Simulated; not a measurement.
## 1T-MnBr2 bilayer (AA) in a perpendicular field

What dipole does a perpendicular field induce in the 1T-MnBr2 bilayer (AA), and does the gap follow? A positive field points along +c.

Calculated with an electronic-structure code; plane-wave DFT, PBE-D3(BJ), built-in PAW.

## 1. The starting structure

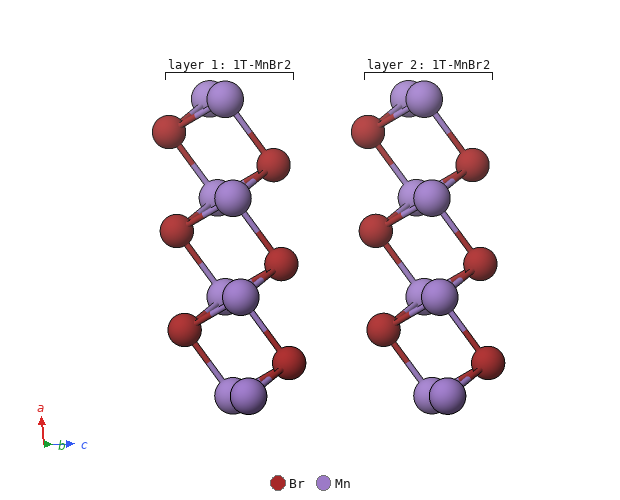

Start, viewed from the side, with the c axis across the page; bromine red, manganese light purple. 3×1×1 cells are drawn. Some periodic images of atoms are drawn too.

The cell holds 6 atoms: 4 Br and 2 Mn. Cell: a = 3.534 Å, b = 3.534 Å, c = 49.553 Å, α = 90.0°, β = 90.0°, γ = 120.0°. Regions: layer 1: 1T-MnBr2, 3 atoms (2 Br and 1 Mn); layer 2: 1T-MnBr2, 3 atoms (2 Br and 1 Mn). Vacuum lies along c.

As a file:

```cif
data_structure
_symmetry_space_group_name_H-M 'P 1'
_symmetry_Int_Tables_number 1
_cell_length_a 3.5344
_cell_length_b 3.5344
_cell_length_c 49.5534
_cell_angle_alpha 90.000
_cell_angle_beta 90.000
_cell_angle_gamma 120.000
_cell_volume 536.07
loop_
_atom_site_label
_atom_site_type_symbol
_atom_site_fract_x
_atom_site_fract_y
_atom_site_fract_z
_atom_site_occupancy
Br1 Br 0.66667 0.33333 0.40663 1
Mn2 Mn 0.00000 0.00000 0.43717 1
Br3 Br 0.33333 0.66667 0.46771 1
Br4 Br 0.66667 0.33333 0.53229 1
Mn5 Mn 0.00000 0.00000 0.56283 1
Br6 Br 0.33333 0.66667 0.59337 1
```

## 2. Relaxing the slab

The starting cell is a guess, so the in-plane lattice and the atoms are relaxed first, with the slab cut off from its images along the normal.

The input, input.yaml:

```yaml
crystal:
  lattice:
    - [3.534353, 0.0, 0.0]
    - [-1.7671765, 3.0608394839, 0.0]
    - [0.0, 0.0, 49.5534374226]
  atoms:
    - { symbol: Br, position: [0.6666666667, 0.3333333333, 0.4066317303] }
    - { symbol: Mn, position: [0.0, 0.0, 0.4371716773], spin: 4.0 }
    - { symbol: Br, position: [0.3333333333, 0.6666666667, 0.4677116244] }
    - { symbol: Br, position: [0.6666666667, 0.3333333333, 0.5322883756] }
    - { symbol: Mn, position: [0.0, 0.0, 0.5628283227], spin: -4.0 }
    - { symbol: Br, position: [0.3333333333, 0.6666666667, 0.5933682697] }
  periodic: [true, true, false]
magnetization:
  spin_polarized: true
kpoints:
  mp_grid: { grid: [12, 12, 1] }
hamiltonian:
  xc: pbe
  dispersion: d3bj
scf:
  occupations: { method: fermi_dirac, width: 0.05 }
  convergence: { dr2_threshold: 1.0e-09 }
relax:
  f_tol: 0.004
  max_steps: 90
  cell: {}
output:
  write_potential: true
  write_density: true
  volumetric_format: npy
```

On the command line:

```sh
$ dft run input.yaml --threads 4 --pin off --max-ram 12288MiB --backend cpu --events-out ev --progress --plain --runs-dir out
```

Numbers of over 12 decimals in the logs are rounded to 6 here.

Output:

```text
Warning: relax.cell: scf.convergence.dr2_threshold = 1e-9 eV is looser than the 1.61858195762e-10 eV advised for a relaxation that steers and ends on the stress (1e-10 eV for each atom of the cell: 6, times the square of relax.cell.stress_2d_tol = 0.05 N/m over 19.3 Å (the atoms' height at the walk's start and 5 Å past either face), 2.597e-2 GPa, over a crystal's default 0.05). What an SCF threshold leaves in a stress goes as its square root, and in the free energy as the threshold itself, and one threshold admits the most on a small cell: [figures from the program's tests cut] Set scf.convergence.dr2_threshold to 1.61858195762e-10 eV or tighter. [rest of the remark cut]
Engine: dft, aarch64-unknown-linux-gnu
Pseudopotentials: kind: paw
Pseudopotential: Br, paw, valence charge 7, recommended cutoff 420 eV (normal), Br.paw
Pseudopotential: Mn, paw, valence charge 15, recommended cutoff 420 eV (normal), Mn.paw
Functional definition: PBE
  parameter kappa = 0.804
  parameter beta = 0.066725
  exchange = pbe_x(kappa = kappa, mu = beta*pi^2/3)
  correlation = pbe_c(beta = beta)
Crystal: 6 atoms, lattice volume = 536.073 Å³
Basis set: ecut = 420 eV, 10371 PW (Γ), exchange–correlation on 48×48×720 points (8 copies of the dense FFT grid, shifted against one another)
Bands: 40, of which v1, the nominal top of the filled ones, is band 29 counted from 1 (28 counted from 0)
Symmetry: 6 space group operations
Space group: P3m1 (ITA 156), of the structure as read, at distance tolerance 8.1e-5 Å
Magnetic group: BNS 164.87 (UNI 1317), of the structure as read, at distance tolerance 8.1e-5 Å
k-points: 19 of 144 (time reversal used)
Non-local potential: Br, projectors of the file, l = 0: 2, l = 1: 2, l = 2: 2
Non-local potential: Mn, projectors of the file, l = 0: 3, l = 1: 2, l = 2: 3, l = 3: 1
PAW form: soft (Blöchl's): semilocal exchange-correlation on the pseudo side does not see the compensation charge
PAW one-centre angular grid: Br, 110 points (default); XC on 64 Gauss nodes
PAW one-centre angular grid: Mn, 590 points (default); XC on 64 Gauss nodes
Initial density: superposition of atomic densities (neutral atoms: chi_scale 0, normalization atom)
Starting moments: Σ|m| = 8 μB on 2 of 6 sites
Starting magnetic order: antiferromagnet; an inversion exchanges its spin sublattices: spin-degenerate at every k-point
Initial wavefunctions: pseudopotential atomic-orbital guess
Functional: x = pbe(κ = 0.804, μ = 0.219515), c = pbe(β = 0.066725)
iter 1 solved again at ethr=1.91e-3 eV; its pass at ethr=3.10e-3 eV (dr2=1.11e0 eV) is discarded
SCF iter   1: F=—  HF=-18933.627103 eV  |F-HF|=—  |Δ(HF+E_count)|=         —  Δρ=1.86e-2 (↑1.86e-2 ↓1.86e-2)  dr2=1.11e0  dr2_m=1.40e0  M=0.000 μB ∫|m|=9.745 μB  β_m=0.30  ethr=1.91e-3  ⟨swp⟩=2.3  Hψ=13465  notcnv=0  defer=2
Mixer restart at iter 1: flushing history
preconditioner: auto → LDOS  [metal: Δε(μ)=0.103 eV  Ē_g=9.585 eV  σ=0.050 eV  W_gap=0.39  n_scr=28 (ndim 8)  ℏωp=10.4 eV  f_vac=0.735  D(μ)=2.75/eV (n_scr^D=14)]
spin=Collinear: LDOS preconditioning applied to the charge; magnetization (m = ρ↑ − ρ↓) channel mixes plain (no charge-response kernel on spin).
SCF iter   2: F=—  HF=-18934.427002 eV  |F-HF|=—  |Δ(HF+E_count)|=   8.00e-1  Δρ=1.28e-2 (↑1.28e-2 ↓1.28e-2)  dr2=2.99e-1  dr2_m=7.17e-1  M=0.000 μB ∫|m|=9.881 μB  β_m=0.57  ethr=1.91e-3  ⟨swp⟩=4.2  Hψ=3275  notcnv=0  defer=32
SCF iter   3: F=—  HF=-18935.492502 eV  |F-HF|=—  |Δ(HF+E_count)|=         —  Δρ=1.55e-3 (↑1.55e-3 ↓1.51e-3)  dr2=2.27e-2  dr2_m=5.25e-3  M=0.000 μB ∫|m|=9.956 μB  β_m=0.57  ethr=5.16e-4  ⟨swp⟩=4.3  Hψ=4001  notcnv=0  defer=132
SCF iter   4: F=—  HF=-18935.508412 eV  |F-HF|=—  |Δ(HF+E_count)|=   1.59e-2  Δρ=9.00e-4 (↑8.90e-4 ↓9.00e-4)  dr2=6.70e-3  dr2_m=2.76e-3  M=0.000 μB ∫|m|=9.957 μB  β_m=0.53  ethr=3.91e-5  ⟨swp⟩=2.8  Hψ=3455  notcnv=0  defer=142
SCF iter   5: F=—  HF=-18935.512202 eV  |F-HF|=—  |Δ(HF+E_count)|=   3.79e-3  Δρ=2.76e-4 (↑2.72e-4 ↓2.76e-4)  dr2=5.48e-4  dr2_m=2.81e-4  M=0.000 μB ∫|m|=9.958 μB  β_m=0.54  ethr=1.16e-5  ⟨swp⟩=3.2  Hψ=3194  notcnv=0  defer=142
SCF iter   6: F=—  HF=-18935.513369 eV  |F-HF|=—  |Δ(HF+E_count)|=   1.17e-3  Δρ=1.18e-4 (↑1.18e-4 ↓1.12e-4)  dr2=4.17e-5  dr2_m=5.10e-5  M=0.000 μB ∫|m|=9.958 μB  β_m=0.77  ethr=9.45e-7  ⟨swp⟩=2.9  Hψ=2833  notcnv=0  defer=142
SCF iter   7: F=—  HF=-18935.513454 eV  |F-HF|=—  |Δ(HF+E_count)|=   8.47e-5  Δρ=5.52e-5 (↑5.14e-5 ↓5.52e-5)  dr2=4.19e-5  dr2_m=6.56e-6  M=-0.000 μB ∫|m|=9.958 μB  β_m=0.65  ethr=7.19e-8  ⟨swp⟩=2.9  Hψ=3264  notcnv=0  defer=142
SCF iter   8: F=—  HF=-18935.513447 eV  |F-HF|=—  |Δ(HF+E_count)|=   6.57e-6  Δρ=2.89e-5 (↑2.89e-5 ↓2.77e-5)  dr2=8.24e-6  dr2_m=1.60e-6  M=-0.000 μB ∫|m|=9.958 μB  β_m=0.61  ethr=7.19e-8  ⟨swp⟩=2.3  Hψ=2133  notcnv=0  defer=142
SCF iter   9: F=—  HF=-18935.513445 eV  |F-HF|=—  |Δ(HF+E_count)|=   1.91e-6  Δρ=9.03e-6 (↑9.03e-6 ↓7.96e-6)  dr2=7.60e-7  dr2_m=1.43e-7  M=-0.000 μB ∫|m|=9.958 μB  β_m=0.72  ethr=1.42e-8  ⟨swp⟩=2.9  Hψ=2853  notcnv=0  defer=142
SCF iter  10: F=—  HF=-18935.513445 eV  |F-HF|=—  |Δ(HF+E_count)|=   7.17e-8  Δρ=1.89e-6 (↑1.89e-6 ↓1.50e-6)  dr2=1.28e-8  dr2_m=1.08e-8  M=-0.000 μB ∫|m|=9.958 μB  β_m=0.73  ethr=1.31e-9  ⟨swp⟩=2.9  Hψ=2849  notcnv=0  defer=142
SCF iter  11: F=—  HF=-18935.513445 eV  |F-HF|=—  |Δ(HF+E_count)|=   1.07e-8  Δρ=5.27e-7 (↑3.35e-7 ↓5.27e-7)  dr2=2.14e-9  dr2_m=2.81e-10  M=0.000 μB ∫|m|=9.958 μB  β_m=0.66  ethr=2.20e-11  ⟨swp⟩=3.5  Hψ=3543  notcnv=0  defer=142
SCF iter  12: F=-18935.513445 eV  HF=-18935.513445 eV  |F-HF|=5.46e-10  |Δ(HF+E_count)|=   1.42e-9  Δρ=1.66e-7 (↑1.25e-7 ↓1.66e-7)  dr2=3.79e-10  dr2_m=2.78e-11  M=0.000 μB ∫|m|=9.958 μB  ethr=1.72e-12  ⟨swp⟩=8.9  Hψ=11185  notcnv=0
WARN: dispersion: an atom stands within reach of a switch of its C6 between two reference coordination numbers of its element: through that C6 alone, e_disp changes by 0.025 eV or more while the distances to its neighbours run over a stretch of 0.05 Å that contains this geometry (sites counted from 0 in the run's list of atoms or, in a supercell that it derives, in that cell's: here a list of 6) — site 1 (Mn): coordination number 5.882 (about 5.68 to 6.08 with every neighbour 0.05 Å farther or nearer), switch near 5.763 between the references 9.885 (weight 1.00) and 1.641 (weight 0.00), e_disp changing by some 0.18 eV; [rest of the remark cut]
SCF 1 converged in 12 iterations: F = -18935.513445 eV  dr2 = 3.79e-10
[...]
relax step   8: F+E_penalty+E_count = -18936.59803555 eV  Δ(F+E_penalty+E_count) = -3.563e-6 eV  max|allowed force component| = 2.085e-3 eV/Å  Δτ_max = 0.0050 Å  P = +0.010 N/m  Ω = 626.149 Å³  energy of the carried Pulay correction = -3.396e-5 eV  fix = [c, alpha, beta]  reactions: c +0.000 N/m  (7 SCF iters, accepted)
iter 1 solved again at ethr=2.83e-6 eV; its pass at ethr=3.10e-3 eV (dr2=1.64e-3 eV) is discarded
SCF iter   1: F=—  HF=-18936.598029 eV  |F-HF|=—  |Δ(HF+E_count)|=         —  Δρ=1.69e-6 (↑1.58e-6 ↓1.69e-6)  dr2=3.69e-8  dr2_m=2.14e-9  M=-0.000 μB ∫|m|=9.978 μB  β_m=0.65  ethr=2.83e-6  ⟨swp⟩=4.7  Hψ=16273  notcnv=0
eigensolver tolerance schedule: the retry pair's looser diagonalisation over-reported the residual by 44505.13 of it (diagonalisation noise at an unbounded share of the residual, at the tolerance the schedule requests for it); recorded, not acted on — ethr = c·dr2/N_el stays at c = 1.0e-1
spin=Collinear: Resta preconditioning applied to the charge; magnetization (m = ρ↑ − ρ↓) channel mixes plain (no charge-response kernel on spin).
SCF iter   2: F=—  HF=-18936.598075 eV  |F-HF|=—  |Δ(HF+E_count)|=   4.62e-5  Δρ=1.16e-6 (↑1.11e-6 ↓1.16e-6)  dr2=3.22e-8  dr2_m=3.30e-10  M=-0.000 μB ∫|m|=9.978 μB  β_m=0.35  ethr=6.37e-11  ⟨swp⟩=6.5  Hψ=6434  notcnv=0
SCF iter   3: F=—  HF=-18936.598075 eV  |F-HF|=—  |Δ(HF+E_count)|=   4.97e-8  Δρ=6.68e-7 (↑6.20e-7 ↓6.68e-7)  dr2=7.12e-9  dr2_m=1.21e-10  M=0.000 μB ∫|m|=9.978 μB  β_m=0.67  ethr=5.56e-11  ⟨swp⟩=2.2  Hψ=2136  notcnv=0
SCF iter   4: F=—  HF=-18936.598076 eV  |F-HF|=—  |Δ(HF+E_count)|=   1.49e-7  Δρ=1.53e-7 (↑1.31e-7 ↓1.53e-7)  dr2=1.13e-10  dr2_m=7.10e-11  M=0.000 μB ∫|m|=9.978 μB  β_m=0.78  ethr=1.23e-11  ⟨swp⟩=2.9  Hψ=2778  notcnv=0
iter 5 met the thresholds in force, and the SCF goes on: an eigenvalue changes by 1.01 meV, over its tolerance of 0.05 meV (output.eigenvalues, Limitations)
SCF iter   5: F=-18936.598076 eV  HF=-18936.598076 eV  |F-HF|=2.14e-9  |Δ(HF+E_count)|=   4.63e-8  Δρ=1.38e-7 (↑1.38e-7 ↓6.79e-8)  dr2=9.72e-11  dr2_m=4.88e-11  M=-0.000 μB ∫|m|=9.978 μB  β_m=0.85  ethr=1.00e-12  ⟨swp⟩=15.3  Hψ=11629  notcnv=0
iter 6 met the thresholds in force, and the SCF goes on: an eigenvalue changes by 0.08 meV, over its tolerance of 0.05 meV (output.eigenvalues, Limitations)
SCF iter   6: F=-18936.598076 eV  HF=-18936.598076 eV  |F-HF|=1.06e-10  |Δ(HF+E_count)|=   2.26e-9  Δρ=6.78e-8 (↑6.78e-8 ↓6.71e-8)  dr2=1.18e-10  dr2_m=3.90e-12  M=0.000 μB ∫|m|=9.978 μB  β_m=1.00  ethr=1.00e-12  ⟨swp⟩=6.6  Hψ=8256  notcnv=0
Mixer restart at iter 6: flushing history
SCF iter   7: F=-18936.598076 eV  HF=-18936.598076 eV  |F-HF|=2.84e-10  |Δ(HF+E_count)|=  7.28e-12  Δρ=1.43e-7 (↑1.43e-7 ↓8.03e-8)  dr2=3.73e-10  dr2_m=9.15e-12  M=-0.000 μB ∫|m|=9.978 μB  ethr=1.00e-12  ⟨swp⟩=6.9  Hψ=8857  notcnv=0
SCF 9 converged in 7 iterations: F = -18936.598076 eV  dr2 = 3.73e-10
relax step   9: F+E_penalty+E_count = -18936.59807555 eV  Δ(F+E_penalty+E_count) = -4.001e-5 eV  max|allowed force component| = 2.078e-3 eV/Å  Δτ_max = 0.0000 Å  P = +0.009 N/m  Ω = 626.149 Å³  fix = [c, alpha, beta]  reactions: c +0.000 N/m  stress off target by 8.95e-3 N/m on what of the cell is left free  SCF on the basis re-selected at this cell (its energy is not comparable with the rows above)  (7 SCF iters)
basis re-selected at this cell: Δ(F+E_penalty+E_count) = -4.001e-5 eV, ΔP = -0.001 N/m vs the last step (what re-selecting the basis moved, of the pressure what is left beyond the Pulay correction that the steps carried, after the strain that the cell walked since its last selection, with what the two solves' SCF thresholds leave and, on support functions, any second-order correction that the steps lacked; it is no m [...]
WARN: The output density's exchange-correlation potential varies sharply where the density is thin. Do not read a vacuum level from v_tot or v_xc, or from such a field of the output density. On a cell that repeats whose density bears no net charge and no dipole along the vacuum's axis use v_es (v_loc + v_h of the components); under efield.dipole_correction with no amplitude use v_es + v_field, which holds any externa [...]
SCF converged after 7 iterations
an eigenvalue changed by more than its tolerance at an iteration that met the thresholds in force, so the SCF went on 2 times, its first undamped step at iteration 6: the last check found none over its tolerance
Magnetization: -0.0000 μB (29.0000 up, 29.0000 down)
Absolute magnetization: 9.9760 μB (∫|ρ↑−ρ↓|, with the PAW one-centre terms)
Spin contamination: 5.0118 ħ² per cell (⟨S²⟩ above its minimum at these occupations)
Per-site moments (μB) at R_I (Å): [(0.111495, 1.105927), (4.408339, 1.104471), (0.109928, 1.104471), (-0.109928, 1.104471), (-4.408340, 1.104471), (-0.111494, 1.105927)]
Free energy (F): -18936.598076 eV
Harris-Foulkes:  -18936.598076 eV  (|F-HF|=2.84e-10)
Internal energy: -18936.598075 eV  (E = F + TS)
E sigma→0 (E₀):  -18936.598076 eV
Entropy (-TS):   -0.000000 eV (-0.000 meV/atom)
Fermi energy:    -5.169514 eV
--- Per-component energies (eV) ---
  E_band       = -1433.653318
  E_kinetic    = 1130.259117
  E_local      = -213229.225944  (includes V_loc(G=0)·N_el)
  E_nonlocal   = 789.993115
  E_hartree    = 105619.782936
  E_xc         = -1277.786805
  E_vxc        = -695.141411  (∫ρ·V_xc dr)
  E_paw        = -11603.485101  (= ΣΔE_a)
  E_vpaw       = -669.102600  (= ΣTr[D̂ρ^β])
  E_aug_tail   = -0.000020  (compensation charges beyond the density's cutoff)
  E_ewald      = 99635.370609
  E_disp       = -1.505982  (pairwise vdW)
  E_smearing   = -0.000000  (= −TS)
  E_closure    = 0.000000  (closes the sum)
  Σ components = -18936.598076   (vs F -18936.598076, Δ=0.00e0)
--- Forces (eV/Å), atoms counted from 1 ---
  atom   1  Br     0.00000000    -0.00000000    -0.00207781
  atom   2  Mn    -0.00000000     0.00000000     0.00163631
  atom   3  Br     0.00000000     0.00000000     0.00034505
  atom   4  Br     0.00000000    -0.00000000    -0.00035046
  atom   5  Mn     0.00000000     0.00000000    -0.00163086
  atom   6  Br     0.00000000     0.00000000     0.00207744
  max |Σ_I F_I| component: 3.39e-7 eV/Å
--- 2D stress c σ (N/m, compression-positive) ---
        0.008946       0.000000      -0.000000
        0.000000       0.008946      -0.000000
       -0.000000      -0.000000       0.000000
  P = ½ c Tr σ = 0.0089 N/m
--- Band table (eV; the first three rows and the last of 38) ---
  k-point 0 ↑: bands = [... 25 lower, -7.2842, -7.2842, -5.8940, -5.8940, -4.0911, -4.0911, -3.9351, -3.0478, ... 7 higher]
  k-point 1 ↑: bands = [... 25 lower, -7.3490, -7.3224, -6.0827, -5.9283, -4.0959, -4.0296, -3.8727, -3.1663, ... 7 higher]
  k-point 2 ↑: bands = [... 25 lower, -7.3926, -7.3359, -6.4013, -5.9972, -4.1540, -3.8872, -3.7391, -3.3012, ... 7 higher]
  k-point 18 ↓: bands = [... 25 lower, -7.6709, -7.6662, -6.3613, -6.3369, -3.8351, -3.6715, -3.6706, -3.0843, ... 7 higher]
  the weakly bound empty levels are not read free of the cell's end (no_gap_told)
--- Relaxed structure (7 steps of the walk, 7 accepted, 2 SCFs on fresh bases) ---
  F+E_penalty+E_count = -18936.59807555 eV   max|allowed force component| = 2.078e-3 eV/Å   (the final SCF, on the basis selected at the relaxed cell)
  cell:  # Å, volume = 626.1491 Å³
    - [3.819765, 0.0, 0]
    - [-1.909883, 3.308014, 0]
    - [0, 0, 49.5534374226]
  atoms:
    - { symbol: Br, position: [0.666667, 0.333333, 0.406458] }
    - { symbol: Mn, position: [0, 0, 0.437225] }
    - { symbol: Br, position: [0.333333, 0.666667, 0.467866] }
    - { symbol: Br, position: [0.666667, 0.333333, 0.532134] }
    - { symbol: Mn, position: [0, 0, 0.562775] }
    - { symbol: Br, position: [0.333333, 0.666667, 0.593542] }
```

Wall time 4.4 min (4 threads of Arm Neoverse V1, shared host); peak memory 1.5 GiB.

The steps of the relaxation:

```tsv
step	energy less that of the first step (eV)	largest force component (eV/Å)	volume (Å³)
1	0.0000	1.0944	536.07
2	-1.0148	0.0966	589.48
3	-1.0606	0.2010	626.72
4	-1.0786	0.0267	623.08
5	-1.0793	0.0169	625.58
6	-1.0794	0.0028	625.32
7*	-1.0846	0.0028	625.32
8	-1.0846	0.0021	626.15
9*	-1.0846	0.0021	626.15
```

Relaxation steps marked * repeat the geometry before them on a plane-wave basis chosen anew for their cell, so energy and pressure can jump there.

Forces are held to the 6 operations that the run works with; a distortion that breaks them can't arise in this run.

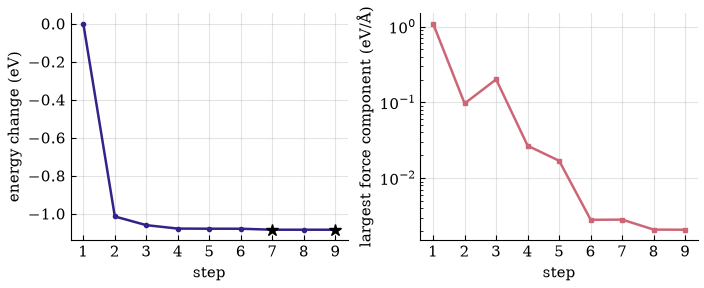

Energy and largest force along the relaxation. Stars mark steps on a basis chosen anew.

```tsv
cell as run	before	after	change
a (Å)	3.534	3.820	+8.1 %
b (Å)	3.534	3.820	+8.1 %
```

Final coordinates:

```cif
data_structure
_symmetry_space_group_name_H-M 'P 1'
_symmetry_Int_Tables_number 1
_cell_length_a 3.8198
_cell_length_b 3.8198
_cell_length_c 49.5534
_cell_angle_alpha 90.000
_cell_angle_beta 90.000
_cell_angle_gamma 120.000
_cell_volume 626.15
loop_
_atom_site_label
_atom_site_type_symbol
_atom_site_fract_x
_atom_site_fract_y
_atom_site_fract_z
_atom_site_occupancy
Br1 Br 0.66667 0.33333 0.40646 1
Mn2 Mn 0.00000 0.00000 0.43722 1
Br3 Br 0.33333 0.66667 0.46787 1
Br4 Br 0.66667 0.33333 0.53213 1
Mn5 Mn 0.00000 0.00000 0.56278 1
Br6 Br 0.33333 0.66667 0.59354 1
```

Numbers from this step:

* site moments: 0.1115, 4.408, 0.1099, -0.1099, -4.408, -0.1115 μB

Site moment by atom:

```tsv
atom	site moment (μB)
Br1	0.11
Mn2	4.41
Br3	0.11
Br4	-0.11
Mn5	-4.41
Br6	-0.11
```

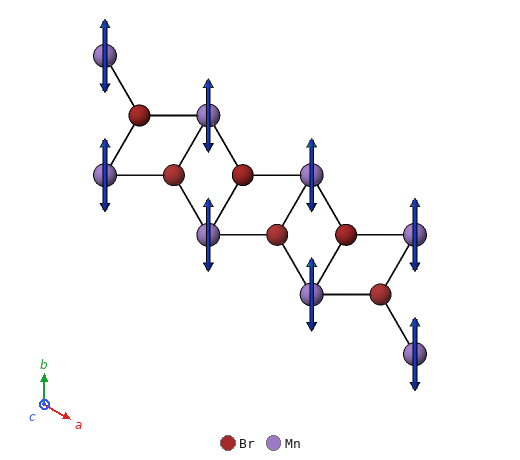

Site moment as arrows, the longest 4.41 μB. Up and down stand for the sign. Arrows give size and sign along the axis of quantisation, drawn up and down the page. The two directions have two colours. 3×1×1 cells are drawn. Some periodic images of atoms are drawn too.

The lattice constant a goes from 3.534 to 3.820 Å.

(Part 1 of 4 ends here.)

[Logs are printed without paths, hosts, clocks, repeated set-up lines and the standing remarks that a program may print on its own settings, such as how far it seeks lower states.]

[Hosts, paths, dates, database ids (printed as entryN), source tags and the programs' standing remarks are cut or masked in the printed files.]

[Maps of the electrostatic potential energy from the program leave out the sawtooth potential of an applied field or a dipole correction, so their vacuum need not be flat; planar profiles and work functions include it.]
